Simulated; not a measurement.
**The stack of 2H-MoS2 under Zr2NS2 MXene, shifted by a third of the diagonal between two gates**

How does the stack of 2H-MoS2 under Zr2NS2 MXene, shifted by a third of the diagonal take up charge from its gate?

Program: an electronic-structure code. Level of theory: plane-wave DFT, PBE-D3(BJ), built-in PAW. Results are calculated unless marked as measured.

### Step 1. The starting structure

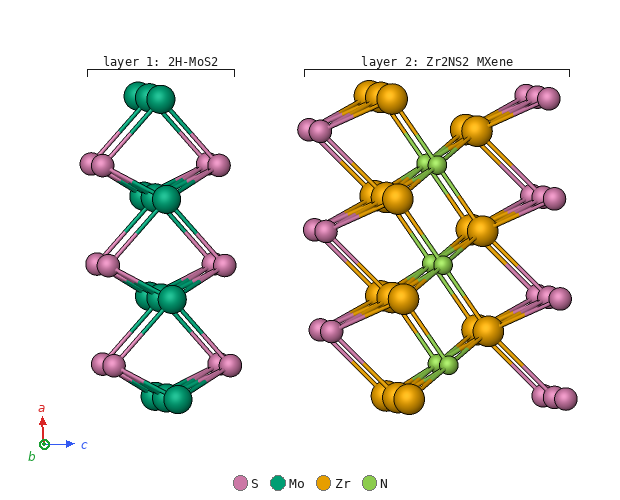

The cell as given, from the side, with the c axis across the page (sulfur pink, molybdenum teal, zirconium orange, nitrogen green). 3×2×1 cells are drawn. Bonds to atoms that aren't drawn are left out. Some periodic images of atoms are drawn too.

The cell holds 8 atoms: 4 S, 1 Mo, 2 Zr and 1 N. Cell: a = 3.199 Å, b = 3.199 Å, c = 56.011 Å, α = 90.0°, β = 90.0°, γ = 120.0°. Regions: layer 1: 2H-MoS2, 3 atoms (2 S and 1 Mo); layer 2: Zr2NS2 MXene, 5 atoms (2 S, 2 Zr and 1 N). Vacuum lies along c.

### Step 2. Relaxing the slab

The starting cell is a guess, so the in-plane lattice and the atoms are relaxed first, with the slab cut off from its images along the normal.

Contents of input.yaml:

```yaml
crystal:
  lattice:
    - [3.19875, 0.0, 0.0]
    - [-1.599375, 2.7701987604, 0.0]
    - [0.0, 0.0, 56.0110471863]
  atoms:
    - { symbol: S, position: [0.3333333333, 0.6666666667, 0.3883162535] }
    - { symbol: Mo, position: [0.0, 0.0, 0.417440845] }
    - { symbol: S, position: [0.3333333333, 0.6666666667, 0.4465654365] }
    - { symbol: S, position: [0.6666666667, 0.3333333333, 0.5001262991] }
    - { symbol: Zr, position: [0.0, 0.0, 0.5332391409], spin: 1.0 }
    - { symbol: "N", position: [0.3333333333, 0.6666666667, 0.5559050228] }
    - { symbol: Zr, position: [0.6666666667, 0.3333333333, 0.5785709047], spin: 1.0 }
    - { symbol: S, position: [0.0, 0.0, 0.6116837465] }
  periodic: [true, true, false]
magnetization:
  spin_polarized: true
kpoints:
  mp_grid: { grid: [12, 12, 1] }
hamiltonian:
  xc: pbe
  dispersion: d3bj
scf:
  occupations: { method: fermi_dirac, width: 0.05 }
  convergence: { dr2_threshold: 1.0e-09 }
relax:
  f_tol: 0.004
  max_steps: 90
  cell: {}
output:
  write_potential: true
  write_density: true
  volumetric_format: npy
```

Started as:

```
dft run input.yaml --threads 4 --pin off --max-ram 12288MiB --backend cpu --events-out ev --progress --plain --runs-dir out
```

Numbers of over 12 decimals in the logs are rounded to 6 here.

Output:

```text
Warning: relax.cell: scf.convergence.dr2_threshold = 1e-9 eV is looser than the 1.5786962967e-10 eV advised for a relaxation that steers and ends on the stress (1e-10 eV for each atom of the cell: 8, times the square of relax.cell.stress_2d_tol = 0.05 N/m over 22.5 Å (the atoms' height at the walk's start and 5 Å past either face), 2.221e-2 GPa, over a crystal's default 0.05). What an SCF threshold leaves in a stress goes as its square root, and in the free energy as the threshold itself, and one threshold admits the most on a small cell: [figures from the program's tests cut] Set scf.convergence.dr2_threshold to 1.5786962967e-10 eV or tighter. [rest of the remark cut]
Engine: dft, aarch64-unknown-linux-gnu
Pseudopotentials: kind: paw
Pseudopotential: S, paw, valence charge 6, recommended cutoff 420 eV (normal), S.paw
Pseudopotential: Mo, paw, valence charge 14, recommended cutoff 420 eV (normal), Mo.paw
Pseudopotential: Zr, paw, valence charge 12, recommended cutoff 420 eV (normal), Zr.paw
Pseudopotential: N, paw, valence charge 5, recommended cutoff 420 eV (normal), N.paw
Functional definition: PBE
  parameter kappa = 0.804
  parameter beta = 0.066725
  exchange = pbe_x(kappa = kappa, mu = beta*pi^2/3)
  correlation = pbe_c(beta = beta)
Crystal: 8 atoms, lattice volume = 496.324 Å³
Basis set: ecut = 420 eV, 9835 PW (Γ), exchange–correlation on 48×48×750 points (8 copies of the dense FFT grid, shifted against one another)
Bands: 43, of which v1, the nominal top of the filled ones, is band 34 counted from 1 (33 counted from 0)
Symmetry: 6 space group operations
Space group: P3m1 (ITA 156), of the structure as read, at distance tolerance 7.9e-5 Å
Magnetic group: BNS 156.49 (UNI 1279), of the structure as read, at distance tolerance 7.9e-5 Å
k-points: 19 of 144 (time reversal used)
Non-local potential: S, projectors of the file, l = 0: 2, l = 1: 2, l = 2: 2
Non-local potential: Mo, projectors of the file, l = 0: 3, l = 1: 2, l = 2: 2, l = 3: 1
Non-local potential: Zr, projectors of the file, l = 0: 3, l = 1: 2, l = 2: 2, l = 3: 2
Non-local potential: N, projectors of the file, l = 0: 2, l = 1: 2, l = 2: 1
PAW form: soft (Blöchl's): semilocal exchange-correlation on the pseudo side does not see the compensation charge
PAW one-centre angular grid: S, 110 points (default); XC on 64 Gauss nodes
PAW one-centre angular grid: Mo, 590 points (default); XC on 64 Gauss nodes
PAW one-centre angular grid: Zr, 590 points (default); XC on 64 Gauss nodes
PAW one-centre angular grid: N, 110 points (default); XC on 64 Gauss nodes
Starting moments: Σ|m| = 2 μB on 2 of 8 sites
Initial wavefunctions: pseudopotential atomic-orbital guess
Functional: x = pbe(κ = 0.804, μ = 0.219515), c = pbe(β = 0.066725)
SCF iter   1: F=—  HF=-17333.527463 eV  |F-HF|=—  |Δ(HF+E_count)|=         —  Δρ=2.98e-2 (↑2.92e-2 ↓2.98e-2)  dr2=1.91e2  dr2_m=1.48e-1  M=0.560 μB ∫|m|=0.817 μB  β_m=0.30  ethr=3.10e-3  ⟨swp⟩=12.5  Hψ=11451  notcnv=0  defer=5
Mixer restart at iter 1: flushing history
preconditioner: auto → LDOS  [metal: Δε(μ)=0.016 eV  Ē_g=8.962 eV  σ=0.050 eV  W_gap=0.08  n_scr=34 (ndim 8)  ℏωp=10.9 eV  f_vac=0.708  D(μ)=4.65/eV (n_scr^D=22)]
spin=Collinear: LDOS preconditioning applied to the charge; magnetization (m = ρ↑ − ρ↓) channel mixes plain (no charge-response kernel on spin).
SCF iter   2: F=—  HF=-17330.105711 eV  |F-HF|=—  |Δ(HF+E_count)|=    3.42e0  Δρ=1.97e-2 (↑1.89e-2 ↓1.97e-2)  dr2=8.93e1  dr2_m=1.08e-1  M=0.282 μB ∫|m|=0.655 μB  β_m=0.53  ethr=3.10e-3  ⟨swp⟩=3.3  Hψ=3529  notcnv=0  defer=79
SCF iter   3: F=—  HF=-17328.018836 eV  |F-HF|=—  |Δ(HF+E_count)|=    2.09e0  Δρ=4.42e-3 (↑3.75e-3 ↓4.42e-3)  dr2=3.26e0  dr2_m=7.48e-3  M=0.074 μB ∫|m|=0.282 μB  β_m=0.55  ethr=3.10e-3  ⟨swp⟩=4.3  Hψ=4459  notcnv=0  defer=83
SCF iter   4: F=—  HF=-17328.031962 eV  |F-HF|=—  |Δ(HF+E_count)|=   1.31e-2  Δρ=1.67e-3 (↑1.67e-3 ↓1.59e-3)  dr2=3.56e-1  dr2_m=2.04e-3  M=0.031 μB ∫|m|=0.168 μB  β_m=0.58  ethr=3.10e-3  ⟨swp⟩=2.2  Hψ=2328  notcnv=0  defer=85
SCF iter   5: F=—  HF=-17328.046941 eV  |F-HF|=—  |Δ(HF+E_count)|=   1.50e-2  Δρ=7.04e-4 (↑7.04e-4 ↓6.40e-4)  dr2=6.05e-2  dr2_m=5.18e-4  M=0.006 μB ∫|m|=0.091 μB  β_m=0.74  ethr=5.31e-4  ⟨swp⟩=2.7  Hψ=2622  notcnv=0  defer=103
SCF iter   6: F=—  HF=-17328.049152 eV  |F-HF|=—  |Δ(HF+E_count)|=         —  Δρ=3.24e-4 (↑2.53e-4 ↓3.24e-4)  dr2=1.05e-2  dr2_m=1.50e-4  M=-0.003 μB ∫|m|=0.031 μB  β_m=0.74  ethr=9.03e-5  ⟨swp⟩=2.7  Hψ=3010  notcnv=0  defer=103
SCF iter   7: F=—  HF=-17328.049114 eV  |F-HF|=—  |Δ(HF+E_count)|=   3.83e-5  Δρ=1.90e-4 (↑1.90e-4 ↓1.69e-4)  dr2=4.31e-3  dr2_m=4.45e-5  M=-0.003 μB ∫|m|=0.017 μB  β_m=0.66  ethr=1.57e-5  ⟨swp⟩=3.1  Hψ=2848  notcnv=0  defer=102
SCF iter   8: F=—  HF=-17328.049269 eV  |F-HF|=—  |Δ(HF+E_count)|=   1.55e-4  Δρ=2.27e-4 (↑2.27e-4 ↓2.25e-4)  dr2=4.86e-3  dr2_m=2.13e-5  M=-0.002 μB ∫|m|=0.011 μB  β_m=0.47  ethr=6.43e-6  ⟨swp⟩=3.0  Hψ=2664  notcnv=0  defer=96
SCF iter   9: F=—  HF=-17328.048922 eV  |F-HF|=—  |Δ(HF+E_count)|=   3.47e-4  Δρ=8.99e-5 (↑8.99e-5 ↓8.07e-5)  dr2=2.06e-3  dr2_m=7.32e-6  M=-0.002 μB ∫|m|=0.007 μB  β_m=0.36  ethr=6.43e-6  ⟨swp⟩=2.9  Hψ=2307  notcnv=0  defer=89
SCF iter  10: F=—  HF=-17328.048814 eV  |F-HF|=—  |Δ(HF+E_count)|=   1.07e-4  Δρ=3.51e-5 (↑3.51e-5 ↓2.84e-5)  dr2=1.91e-4  dr2_m=1.71e-6  M=-0.001 μB ∫|m|=0.003 μB  β_m=0.45  ethr=3.07e-6  ⟨swp⟩=1.8  Hψ=1899  notcnv=0  defer=89
SCF iter  11: F=—  HF=-17328.048831 eV  |F-HF|=—  |Δ(HF+E_count)|=   1.63e-5  Δρ=1.75e-5 (↑1.65e-5 ↓1.75e-5)  dr2=2.15e-5  dr2_m=5.40e-7  M=-0.001 μB ∫|m|=0.001 μB  β_m=0.53  ethr=2.84e-7  ⟨swp⟩=2.7  Hψ=2453  notcnv=0  defer=89
SCF iter  12: F=—  HF=-17328.048832 eV  |F-HF|=—  |Δ(HF+E_count)|=   1.46e-6  Δρ=6.68e-6 (↑6.68e-6 ↓6.44e-6)  dr2=1.78e-6  dr2_m=5.70e-8  M=-0.000 μB ∫|m|=0.000 μB  β_m=0.52  ethr=3.21e-8  ⟨swp⟩=3.0  Hψ=3004  notcnv=0  defer=90
SCF iter  13: F=—  HF=-17328.048832 eV  |F-HF|=—  |Δ(HF+E_count)|=   4.83e-7  Δρ=2.90e-6 (↑2.88e-6 ↓2.90e-6)  dr2=1.09e-7  dr2_m=2.49e-8  M=-0.000 μB ∫|m|=0.000 μB  β_m=0.67  ethr=2.66e-9  ⟨swp⟩=3.0  Hψ=3052  notcnv=0  defer=90
SCF iter  14: F=—  HF=-17328.048833 eV  |F-HF|=—  |Δ(HF+E_count)|=   2.45e-7  Δρ=7.69e-7 (↑7.69e-7 ↓6.90e-7)  dr2=1.03e-8  dr2_m=1.40e-9  M=-0.000 μB ∫|m|=0.000 μB  β_m=0.64  ethr=1.63e-10  ⟨swp⟩=3.3  Hψ=3648  notcnv=0  defer=90
SCF iter  15: F=—  HF=-17328.048833 eV  |F-HF|=—  |Δ(HF+E_count)|=   2.00e-8  Δρ=3.64e-7 (↑3.19e-7 ↓3.64e-7)  dr2=2.05e-9  dr2_m=3.15e-10  M=-0.000 μB ∫|m|=0.000 μB  β_m=0.62  ethr=1.53e-11  ⟨swp⟩=3.5  Hψ=3559  notcnv=0  defer=90
[...]
relax step   8: F+E_penalty+E_count = -17328.88658080 eV  Δ(F+E_penalty+E_count) = -7.106e-3 eV  max|allowed force component| = 2.398e-3 eV/Å  Δτ_max = 0.0000 Å  P = +0.108 N/m  Ω = 532.511 Å³  fix = [c, alpha, beta]  reactions: c +0.000 N/m  stress off target by 1.08e-1 N/m on what of the cell is left free  SCF on the basis re-selected at this cell (its energy is not comparable with the rows above)  (7 SCF iters)
[...]
relax step   9: F+E_penalty+E_count = -17328.88656672 eV  Δ(F+E_penalty+E_count) = +1.408e-5 eV  max|allowed force component| = 2.173e-4 eV/Å  Δτ_max = 0.0016 Å  P = +0.004 N/m  Ω = 532.764 Å³  energy of the carried Pulay correction = -3.258e-5 eV  fix = [c, alpha, beta]  reactions: c +0.000 N/m  (8 SCF iters, accepted)
iter 1 solved again at ethr=9.75e-8 eV; its pass at ethr=3.10e-3 eV (dr2=6.53e-5 eV) is discarded
SCF iter   1: F=—  HF=-17328.886878 eV  |F-HF|=—  |Δ(HF+E_count)|=         —  Δρ=1.52e-6 (↑1.51e-6 ↓1.52e-6)  dr2=5.62e-9  dr2_m=5.52e-11  M=-0.000 μB ∫|m|=0.000 μB  β_m=0.65  ethr=9.75e-8  ⟨swp⟩=6.7  Hψ=20024  notcnv=0
eigensolver tolerance schedule: the retry pair's looser diagonalisation over-reported the residual by 11623.69 of it (diagonalisation noise at 0.58 of the residual, at the tolerance the schedule requests for it); recorded, not acted on — ethr = c·dr2/N_el stays at c = 1.0e-1
preconditioner: auto → LDOS  [metal: Δε(μ)=0.043 eV  Ē_g=8.057 eV  σ=0.050 eV  W_gap=0.21  n_scr=30 (ndim 8)  ℏωp=10.5 eV  f_vac=0.728  D(μ)=1.94/eV (n_scr^D=14)]
spin=Collinear: LDOS preconditioning applied to the charge; magnetization (m = ρ↑ − ρ↓) channel mixes plain (no charge-response kernel on spin).
SCF iter   2: F=—  HF=-17328.886585 eV  |F-HF|=—  |Δ(HF+E_count)|=   2.93e-4  Δρ=6.58e-7 (↑6.58e-7 ↓6.45e-7)  dr2=1.39e-8  dr2_m=1.53e-11  M=-0.000 μB ∫|m|=0.000 μB  β_m=0.30  ethr=8.39e-12  ⟨swp⟩=6.1  Hψ=7012  notcnv=0
SCF iter   3: F=—  HF=-17328.886579 eV  |F-HF|=—  |Δ(HF+E_count)|=   5.73e-6  Δρ=7.57e-7 (↑7.57e-7 ↓7.53e-7)  dr2=1.46e-9  dr2_m=2.14e-11  M=-0.000 μB ∫|m|=0.000 μB  β_m=0.37  ethr=8.39e-12  ⟨swp⟩=3.0  Hψ=2588  notcnv=0
SCF iter   4: F=-17328.886594 eV  HF=-17328.886585 eV  |F-HF|=9.66e-6  |Δ(HF+E_count)|=   5.19e-6  Δρ=5.46e-7 (↑5.46e-7 ↓5.44e-7)  dr2=5.47e-10  dr2_m=1.27e-11  M=-0.000 μB ∫|m|=0.000 μB  ethr=1.49e-12  ⟨swp⟩=14.6  Hψ=14510  notcnv=0
the starting moments were not kept: the SCF closed with an absolute magnetisation of 8.2e-6 μB, where they sum to 2 μB in size (2 sites). That is at most 0.1 of that sum. Measured as dr2_m measures the in/out step, that magnetisation stands 4.8e-12 eV from none, at or under the dr2_threshold of 1.0e-9 eV: it is no larger than a step whose dr2_m would equal this threshold.
SCF 10 converged in 4 iterations: F = -17328.886594 eV  dr2 = 5.47e-10
relax step  10: F+E_penalty+E_count = -17328.88659422 eV  Δ(F+E_penalty+E_count) = -2.750e-5 eV  max|allowed force component| = 2.180e-4 eV/Å  Δτ_max = 0.0000 Å  P = +0.004 N/m  Ω = 532.764 Å³  fix = [c, alpha, beta]  reactions: c +0.000 N/m  stress off target by 4.24e-3 N/m on what of the cell is left free  SCF on the basis re-selected at this cell (its energy is not comparable with the rows above)  (4 SCF iters)
basis re-selected at this cell: Δ(F+E_penalty+E_count) = -2.750e-5 eV, ΔP = +0.000 N/m vs the last step (what re-selecting the basis moved, of the pressure what is left beyond the Pulay correction that the steps carried, after the strain that the cell walked since its last selection, with what the two solves' SCF thresholds leave and, on support functions, any second-order correction that the steps lacked; it is no m [...]
WARN: The output density's exchange-correlation potential varies sharply where the density is thin. Do not read a vacuum level from v_tot or v_xc, or from such a field of the output density. On a cell that repeats whose density bears no net charge and no dipole along the vacuum's axis use v_es (v_loc + v_h of the components); under efield.dipole_correction with no amplitude use v_es + v_field, which holds any externa [...]
SCF converged after 4 iterations
Magnetization: -0.0000 μB (33.5000 up, 33.5000 down)
Absolute magnetization: 0.0000 μB (∫|ρ↑−ρ↓|, with the PAW one-centre terms)
Spin contamination: 0.0000 ħ² per cell (⟨S²⟩ above its minimum at these occupations)
Per-site moments (μB) at R_I (Å): [(9.471966333427554e-9, 1.007618), (-3.0149745684554905e-8, 1.005392), (1.1398521221888032e-8, 1.005392), (5.404279993864093e-7, 1.033025), (-1.1085298623446632e-6, 0.955796), (1.2354109830336253e-6, 0.954085), (-9.65553352446688e-7, 0.954085), (2.3770914343795753e-7, 1.033693)]
Free energy (F): -17328.886594 eV
Harris-Foulkes:  -17328.886585 eV  (|F-HF|=9.66e-6)
Internal energy: -17328.871271 eV  (E = F + TS)
E sigma→0 (E₀):  -17328.878932 eV
Entropy (-TS):   -0.015324 eV (-1.915 meV/atom)
Fermi energy:    -5.628486 eV
--- Per-component energies (eV) ---
  E_band       = -1476.488069
  E_kinetic    = 1671.869813
  E_local      = -411636.482722  (includes V_loc(G=0)·N_el)
  E_nonlocal   = 457.907488
  E_hartree    = 204707.319181
  E_xc         = -960.078312
  E_vxc        = -1043.340380  (∫ρ·V_xc dr)
  E_paw        = -11635.978695  (= ΣΔE_a)
  E_vpaw       = -341.077752  (= ΣTr[D̂ρ^β])
  E_aug_tail   = 0.000181  (compensation charges beyond the density's cutoff)
  E_ewald      = 200069.485727
  E_disp       = -2.913931  (pairwise vdW)
  E_smearing   = -0.015324  (= −TS)
  E_closure    = 0.000000  (closes the sum)
  Σ components = -17328.886594   (vs F -17328.886594, Δ=0.00e0)
--- Forces (eV/Å), atoms counted from 1 ---
  atom   1  S      0.00000000     0.00000000    -0.00021738
  atom   2  Mo     0.00000000     0.00000000     0.00001999
  atom   3  S      0.00000000     0.00000000    -0.00013044
  atom   4  S      0.00000000    -0.00000000     0.00001943
  atom   5  Zr    -0.00000000     0.00000000     0.00007376
  atom   6  N      0.00000000    -0.00000000     0.00008789
  atom   7  Zr     0.00000000    -0.00000000     0.00007902
  atom   8  S     -0.00000000     0.00000000     0.00007271
  max |Σ_I F_I| component: 4.98e-6 eV/Å
--- 2D stress c σ (N/m, compression-positive) ---
        0.004239       0.000000      -0.000000
        0.000000       0.004239       0.000000
       -0.000000       0.000000       0.000000
  P = ½ c Tr σ = 0.0042 N/m
--- Band table (eV; the first three rows and the last of 38) ---
  k-point 0 ↑: bands = [... 30 lower, -6.0369, -6.0369, -5.7078, -4.9285, -4.9285, -4.7700, -3.7658, -3.7658, ... 5 higher]
  k-point 1 ↑: bands = [... 30 lower, -6.6500, -6.3269, -5.8177, -5.0799, -4.6148, -4.5643, -3.8632, -3.6087, ... 5 higher]
  k-point 2 ↑: bands = [... 30 lower, -6.8231, -6.6817, -6.2124, -5.5980, -4.2777, -4.1598, -3.8960, -3.7711, ... 5 higher]
  k-point 18 ↓: bands = [... 30 lower, -8.2910, -8.0301, -6.3445, -5.0838, -4.1131, -4.0198, -3.7505, -3.0298, ... 5 higher]
  the weakly bound empty levels are not read free of the cell's end (no_gap_told)
--- Relaxed structure (8 steps of the walk, 8 accepted, 2 SCFs on fresh bases) ---
  F+E_penalty+E_count = -17328.88659422 eV   max|allowed force component| = 2.180e-4 eV/Å   (the final SCF, on the basis selected at the relaxed cell)
  cell:  # Å, volume = 532.7638 Å³
    - [3.314097, 0, 0]
    - [-1.657048, 2.870092, 0]
    - [0, 0, 56.0110471863]
  atoms:
    - { symbol: S, position: [0.333333, 0.666667, 0.397106] }
    - { symbol: Mo, position: [-3.2942409800027217e-18, -3.2381504885438916e-17, 0.424216] }
    - { symbol: S, position: [0.333333, 0.666667, 0.451171] }
    - { symbol: S, position: [0.666667, 0.333333, 0.499737] }
    - { symbol: Zr, position: [-2.895591789205254e-17, -3.2381504885438916e-17, 0.528583] }
    - { symbol: N, position: [0.333333, 0.666667, 0.551914] }
    - { symbol: Zr, position: [0.666667, 0.333333, 0.575114] }
    - { symbol: S, position: [-3.5740523681316636e-17, -3.238150488543892e-17, 0.604005] }
```

Run time: 5.8 min. Hardware: 4 threads of Arm Neoverse V1, shared host; peak memory 1.4 GiB.

The steps of the relaxation:

| step | energy less that of the first step (eV) | largest force component (eV/Å) | volume (Å³) |
| --- | --- | --- | --- |
| 1 | 0.0000 | 2.3476 | 496.32 |
| 2 | -0.7071 | 0.7711 | 520.12 |
| 3 | -0.7940 | 0.6630 | 534.78 |
| 4 | -0.8272 | 0.1506 | 532.65 |
| 5 | -0.8303 | 0.0342 | 532.96 |
| 6 | -0.8306 | 0.0037 | 532.43 |
| 7 | -0.8306 | 0.0025 | 532.51 |
| 8* | -0.8377 | 0.0024 | 532.51 |
| 9 | -0.8377 | 0.0002 | 532.76 |
| 10* | -0.8378 | 0.0002 | 532.76 |

Relaxation steps marked * repeat the geometry before them on a plane-wave basis chosen anew for their cell, so energy and pressure can jump there.

The run keeps the 6 symmetry operations that it works with, so distortions that break them were not tested.

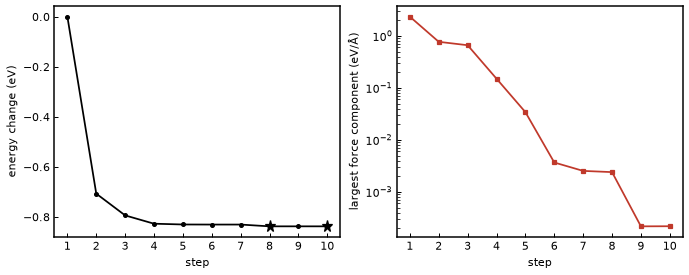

Energy and largest force along the relaxation. Stars mark steps on a basis chosen anew.

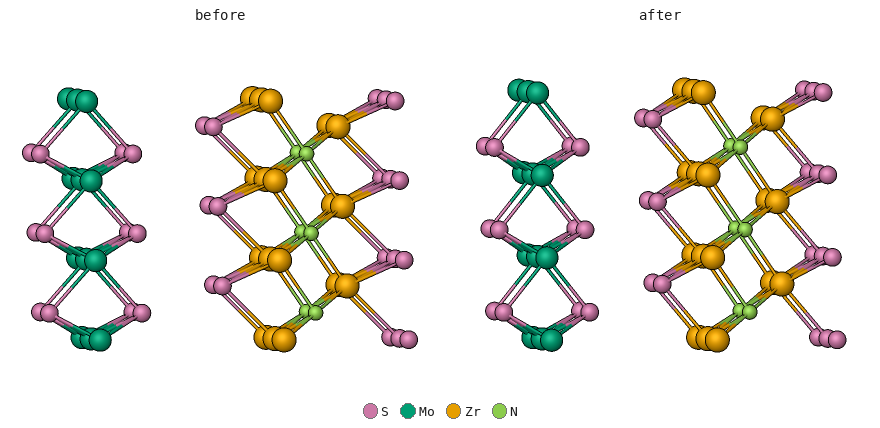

Before and after, at one scale. Bonds to atoms that aren't drawn are left out.

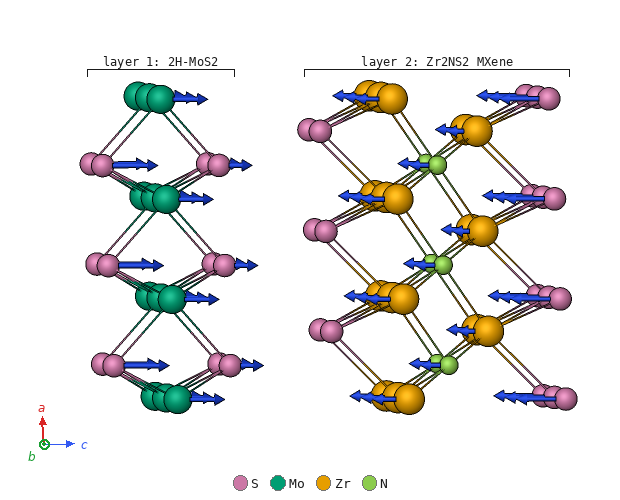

Displacements in the relaxation, exaggerated, measured against the changing cell; the longest in the cell stands for 0.49 Å. Bonds to atoms that aren't drawn are left out. 3×2×1 cells are drawn. Some periodic images of atoms are drawn too.

| cell as run | before | after | change |
| --- | --- | --- | --- |
| a (Å) | 3.199 | 3.314 | +3.6 % |
| b (Å) | 3.199 | 3.314 | +3.6 % |

The atoms that moved most (Å, along periodic axes as changes of fractional coordinates times the final cell, across vacuum about the mean position):

| atom | dx | dy | dz | length |
| --- | --- | --- | --- | --- |
| S1 | 0.000 | 0.000 | 0.492 | 0.492 |
| S8 | 0.000 | 0.000 | -0.430 | 0.430 |
| Mo2 | 0.000 | 0.000 | 0.380 | 0.380 |
| Zr5 | 0.000 | 0.000 | -0.261 | 0.261 |
| S3 | 0.000 | 0.000 | 0.258 | 0.258 |
| N6 | 0.000 | 0.000 | -0.224 | 0.224 |
| Zr7 | 0.000 | 0.000 | -0.194 | 0.194 |
| S4 | 0.000 | 0.000 | -0.022 | 0.022 |

This step gave:

| Property | Result |
| --- | --- |
| energy at zero smearing | -17328.8789 eV |

The lattice constant a goes from 3.199 to 3.314 Å.

[end of part 1 of 3]

[Logs are printed without paths, hosts, clocks, repeated set-up lines and the standing remarks that a program may print on its own settings, such as how far it seeks lower states.]

[Hosts, paths, dates, database ids (printed as entryN), source tags and the programs' standing remarks are cut or masked in the printed files.]

[Maps of the electrostatic potential energy from the program leave out the sawtooth potential of an applied field or a dipole correction, so their vacuum need not be flat; planar profiles and work functions include it.]
